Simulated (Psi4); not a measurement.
CH5FSSn: single-point calculation

System: CH5FSSn.
Method: HF/def2-SVPD, RHF, core potentials def2 (Psi4 1.11).

The geometry comes from this level: PBE0-D4/def2-TZVP.

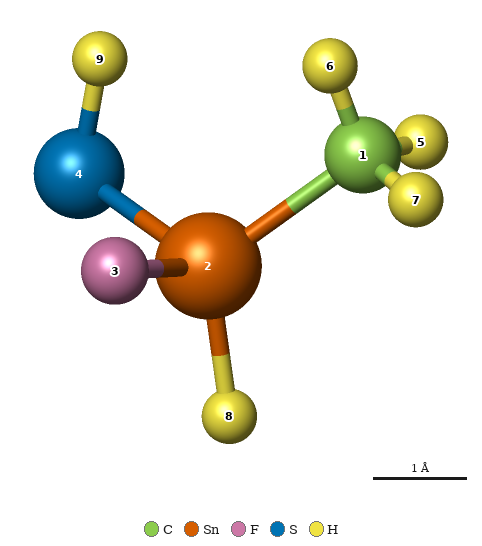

*The structure as given in the input (ball-and-stick view, seen at a tilt; atoms are numbered from 1 in the order of the input). Sticks mark near contacts.*

Bond lengths as drawn: C–H 1.09 Å, C–Sn 2.12 Å, F–Sn 1.93 Å, H–S 1.34 Å, H–Sn 1.70 Å and S–Sn 2.39 Å.

### Input (ch5fssn.py)
```python
import psi4

psi4.set_memory('1600 MB')
psi4.set_num_threads(1)
psi4.core.set_output_file('run.log', False)

m = psi4.geometry("""
0 1
C     -0.089600     0.676900    -1.164400
Sn     0.418000    -0.751300     0.319200
F      2.071800    -0.078700     1.050300
S     -1.161400    -0.817600     2.108400
H     -1.046800     0.420100    -1.617600
H     -0.157800     1.658300    -0.695900
H      0.687400     0.695100    -1.928400
H      0.765200    -2.352900    -0.138400
H     -1.398400     0.503700     2.049800
units angstrom
symmetry c1
""")

psi4.set_options({
    'basis': 'def2-SVPD',
    'scf_type': 'df',
    'diis': False,
    'scf_initial_accelerator': 'none',
    'maxiter': 80,
})

E, wfn = psi4.energy('scf', molecule=m, return_wfn=True)
print('E =', round(E, 9))
for k, v in sorted(psi4.core.scalar_variables().items()):
    print(f'{k:45s} {v:18.10f}')
```

Machine: 1 thread of Intel Xeon (Granite Rapids), 16 GiB of memory available, shared host.

Launched with:
```bash
python ch5fssn.py
```

### Output
```
=> Loading Basis Set <=

    Name: DEF2-SVPD
    Role: ORBITAL
    Keyword: BASIS

    !!!  WARNING: ECP capability is in beta. Please check occupations closely.  !!!

         ---------------------------------------------------------
                                   SCF
                              RHF Reference
                        1 Threads,   1525 MiB Core
         ---------------------------------------------------------

  ==> Geometry <==

    Molecular point group: c1
    Full point group: C1

    Geometry (in Angstrom), charge = 0, multiplicity = 1:

       Center              X                  Y                   Z               Mass
    ------------   -----------------  -----------------  -----------------  -----------------
         C           -0.356283871231     1.255169861052    -1.746136663542    12.000000000000
         SN           0.151316128769    -0.173030138948    -0.262536663542   119.902201630000
         F            1.805116128769     0.499569861052     0.468563336458    18.998403162730
         S           -1.428083871231    -0.239330138948     1.526663336458    31.972071174400
         H           -1.313483871231     0.998369861052    -2.199336663542     1.007825032230
         H           -0.424483871231     2.236569861052    -1.277636663542     1.007825032230
         H            0.420716128769     1.273369861052    -2.510136663542     1.007825032230
         H            0.498516128769    -1.774630138948    -0.720136663542     1.007825032230
         H           -1.665083871231     1.081969861052     1.468063336458     1.007825032230

  Running in c1 symmetry.

  Rotational constants: A =      0.14071  B =      0.07405  C =      0.05894 [cm^-1]
  Rotational constants: A =   4218.34359  B =   2219.93462  C =   1767.06867 [MHz]
  Nuclear repulsion =  268.066290363132566

  Charge       = 0
  Multiplicity = 1
  Electrons    = 58
  Nalpha       = 29
  Nbeta        = 29

  ==> Algorithm <==

  SCF Algorithm Type is DF.
  DIIS disabled.
  MOM disabled.
  Fractional occupation disabled.
  Guess Type is SAD.
  Energy threshold   = 1.00e-06
  Density threshold  = 1.00e-06
  Integral threshold = 1.00e-12

  ==> Primary Basis <==

  Basis Set: DEF2-SVPD
    Blend: DEF2-SVPD
    Number of shells: 60
    Number of basis functions: 142
    Number of Cartesian functions: 151
    Spherical Harmonics?: true
    Max angular momentum: 2

  Core potential: DEF2-SVPD
    Number of shells: 4
    Number of ECP primitives: 18
    Number of ECP core electrons: 28
    Max angular momentum: 3

   => Loading Basis Set <=

    Name: (DEF2-SVPD AUX)
    Role: JKFIT
    Keyword: DF_BASIS_SCF

  ==> Integral Setup <==

  DFHelper Memory: AOs need 0.095 GiB; user supplied 1.118 GiB.
  SCF_SUBTYPE=INCORE selected. In-core MEM_DF algorithm will be used.
  Using in-core AOs.

  ==> MemDFJK: Density-Fitted J/K Matrices <==

    J tasked:                   Yes
    K tasked:                   Yes
    wK tasked:                   No
    Memory [MiB]:              1144
    Algorithm:                 Core
    Schwarz Cutoff:           1E-12
    Mask sparsity (%):       1.4481
    Fitting Condition:        1E-10

   => Auxiliary Basis Set <=

  Basis Set: (DEF2-SVPD AUX)
    Blend: DEF2-UNIVERSAL-JKFIT
    Number of shells: 164
    Number of basis functions: 588
    Number of Cartesian functions: 746
    Spherical Harmonics?: true
    Max angular momentum: 5

  Minimum eigenvalue in the overlap matrix is 4.9524936287E-04.
  Reciprocal condition number of the overlap matrix is 5.8456739158E-05.
    Using symmetric orthogonalization.

  ==> Pre-Iterations <==

  SCF Guess: Superposition of Atomic Densities via on-the-fly atomic UHF (no occupation information).

   -------------------------
    Irrep   Nso     Nmo
   -------------------------
     A        142     142
   -------------------------
    Total     142     142
   -------------------------

  ==> Iterations <==

                           Total Energy        Delta E     RMS |[F,P]|

   @DF-RHF iter SAD:  -749.02432252369465   -7.49024e+02   0.00000e+00
   @DF-RHF iter   1:  -750.75285766908291   -1.72854e+00   4.11687e-03
   @DF-RHF iter   2:  -750.88514740926507   -1.32290e-01   2.31182e-03
   @DF-RHF iter   3:  -750.91201336177119   -2.68660e-02   1.42160e-03
   @DF-RHF iter   4:  -750.91978275790507   -7.76940e-03   9.77145e-04
   @DF-RHF iter   5:  -750.92306817361543   -3.28542e-03   6.83195e-04
   @DF-RHF iter   6:  -750.92451298218123   -1.44481e-03   4.87055e-04
   @DF-RHF iter   7:  -750.92525048282357   -7.37501e-04   3.47929e-04
   @DF-RHF iter   8:  -750.92561285939144   -3.62377e-04   2.49649e-04
   @DF-RHF iter   9:  -750.92580206325943   -1.89204e-04   1.79141e-04
   @DF-RHF iter  10:  -750.92589794814728   -9.58849e-05   1.28722e-04
   @DF-RHF iter  11:  -750.92594792323325   -4.99751e-05   9.24771e-05
   @DF-RHF iter  12:  -750.92597352572795   -2.56025e-05   6.64724e-05
   @DF-RHF iter  13:  -750.92598682397647   -1.32982e-05   4.77737e-05
   @DF-RHF iter  14:  -750.92599366763329   -6.84366e-06   3.43427e-05
   @DF-RHF iter  15:  -750.92599721416786   -3.54653e-06   2.46857e-05
   @DF-RHF iter  16:  -750.92599904315648   -1.82899e-06   1.77461e-05
   @DF-RHF iter  17:  -750.92599998974924   -9.46593e-07   1.27567e-05
   @DF-RHF iter  18:  -750.92600047842461   -4.88675e-07   9.17062e-06
   @DF-RHF iter  19:  -750.92600073115989   -2.52735e-07   6.59247e-06
   @DF-RHF iter  20:  -750.92600086170296   -1.30543e-07   4.73924e-06
   @DF-RHF iter  21:  -750.92600092919338   -6.74904e-08   3.40694e-06
   @DF-RHF iter  22:  -750.92600096406170   -3.48683e-08   2.44920e-06
   @DF-RHF iter  23:  -750.92600098208720   -1.80255e-08   1.76069e-06
   @DF-RHF iter  24:  -750.92600099139906   -9.31186e-09   1.26574e-06
   @DF-RHF iter  25:  -750.92600099621279   -4.81373e-09   9.09920e-07
  Energy and wave function converged.

  ==> Post-Iterations <==

    Orbital Energies [Eh]
    ---------------------

    Doubly Occupied:

       1A    -91.935456     2A    -26.230671     3A    -11.257280
       4A     -8.967639     5A     -6.655241     6A     -6.654524
       7A     -6.652454     8A     -5.906491     9A     -4.097787
      10A     -4.096928    11A     -4.094204    12A     -1.495455
      13A     -1.367662    14A     -1.364294    15A     -1.360777
      16A     -1.359386    17A     -1.349232    18A     -0.968124
      19A     -0.946958    20A     -0.682535    21A     -0.604508
      22A     -0.599615    23A     -0.587736    24A     -0.585453
      25A     -0.566937    26A     -0.532300    27A     -0.454604
      28A     -0.425657    29A     -0.388430

    Virtual:

      30A      0.063594    31A      0.078688    32A      0.085276
      33A      0.092006    34A      0.109736    35A      0.120984
      36A      0.129737    37A      0.144446    38A      0.156104
      39A      0.161916    40A      0.165958    41A      0.180099
      42A      0.184646    43A      0.196384    44A      0.215038
      45A      0.231876    46A      0.246742    47A      0.262134
      48A      0.270282    49A      0.278534    50A      0.303227
      51A      0.306883    52A      0.318505    53A      0.336413
      54A      0.341869    55A      0.353167    56A      0.361933
      57A      0.376745    58A      0.394165    59A      0.402276
      60A      0.408890    61A      0.418671    62A      0.426473
      63A      0.429583    64A      0.439581    65A      0.454799
      66A      0.468038    67A      0.472657    68A      0.480492
      69A      0.486661    70A      0.497260    71A      0.507596
      72A      0.530277    73A      0.551029    74A      0.557253
      75A      0.562040    76A      0.567667    77A      0.601299
      78A      0.628171    79A      0.648650    80A      0.669508
      81A      0.700278    82A      0.766682    83A      0.779166
      84A      0.794397    85A      0.834645    86A      0.862360
      87A      0.888125    88A      0.905170    89A      0.940360
      90A      0.964064    91A      0.983678    92A      1.019711
      93A      1.050442    94A      1.054915    95A      1.062537
      96A      1.101127    97A      1.114099    98A      1.167564
      99A      1.180142   100A      1.188269   101A      1.216738
     102A      1.233498   103A      1.240510   104A      1.269612
     105A      1.282497   106A      1.316214   107A      1.341253
     108A      1.486557   109A      1.521062   110A      1.779721
     111A      1.799534   112A      1.807933   113A      1.853871
     114A      1.918443   115A      1.968375   116A      1.987433
     117A      2.005295   118A      2.032313   119A      2.113076
     120A      2.135146   121A      2.169208   122A      2.220159
     123A      2.260623   124A      2.276161   125A      2.303281
     126A      2.367993   127A      2.558768   128A      2.574761
     129A      2.806180   130A      2.810065   131A      3.105395
     132A      3.395636   133A      3.401346   134A      3.789551
     135A      3.797953   136A      3.831155   137A      3.841110
     138A      3.859202   139A     16.256499   140A     16.353219
     141A     16.630961   142A     52.962687

    Final Occupation by Irrep:
              A
    DOCC [    29 ]
    NA   [    29 ]
    NB   [    29 ]

  @DF-RHF Final Energy:  -750.92600099621279

   => Energetics <=

    Nuclear Repulsion Energy =            268.0662903631325662
    One-Electron Energy =               -1653.6079130579628327
    Two-Electron Energy =                 634.6156216986174741
    Total Energy =                       -750.9260009962127924

Computation Completed

Properties will be evaluated at   0.000000,   0.000000,   0.000000 [a0]

Properties computed using the SCF density matrix

 Multipole Moments:

 ------------------------------------------------------------------------------------
     Multipole            Electronic (a.u.)      Nuclear  (a.u.)        Total (a.u.)
 ------------------------------------------------------------------------------------

 L = 1.  Multiply by 2.5417464519 to convert [e a0] to [Debye]
 Dipole X            :         14.1287250          -14.9210215           -0.7922965
 Dipole Y            :        -15.3670318           15.5087025            0.1416707
 Dipole Z            :        -14.6394167           13.5150822           -1.1243345
 Magnitude           :                                                    1.3827264

 ------------------------------------------------------------------------------------

	total time  =          2 seconds =       0.03 minutes
```

### Standard output
```
E = -750.926000996
CURRENT ENERGY                                   -750.9260009962
CURRENT REFERENCE ENERGY                         -750.9260009962
DD SOLVATION ENERGY                                 0.0000000000
HF KINETIC ENERGY                                 619.7406808098
HF POTENTIAL ENERGY                             -1370.6666818061
HF TOTAL ENERGY                                  -750.9260009962
HF VIRIAL RATIO                                     2.2116777618
NUCLEAR REPULSION ENERGY                          268.0662903631
ONE-ELECTRON ENERGY                             -1653.6079130580
PCM POLARIZATION ENERGY                             0.0000000000
PE ENERGY                                           0.0000000000
SCF ITERATION ENERGY                             -750.9260009962
SCF ITERATIONS                                     25.0000000000
SCF TOTAL ENERGY                                 -750.9260009962
TWO-ELECTRON ENERGY                               634.6156216986
```

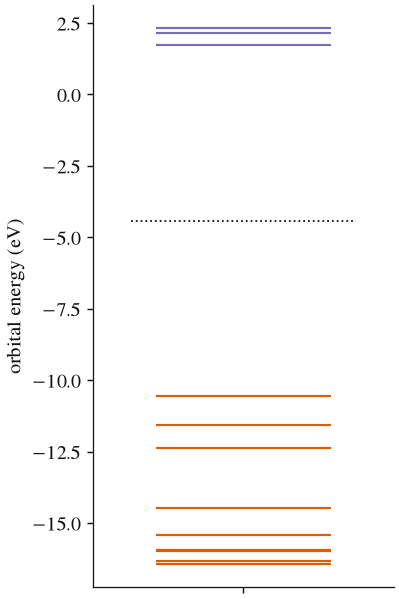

*Orbital energies near the frontier; the dotted line parts filled from empty levels, and levels within 0.02 eV of each other stand side by side.*

Highest filled −10.57 eV, lowest empty 1.73 eV, 12.30 eV apart.

### Results in brief

```tsv
quantity	value
outcome	converged
total energy	−750.926001 hartree
basis functions	142
HOMO	−10.57 eV
LUMO	1.73 eV
dipole moment	3.51 D
wall time	3.3 s
peak memory	0.29 GiB
```
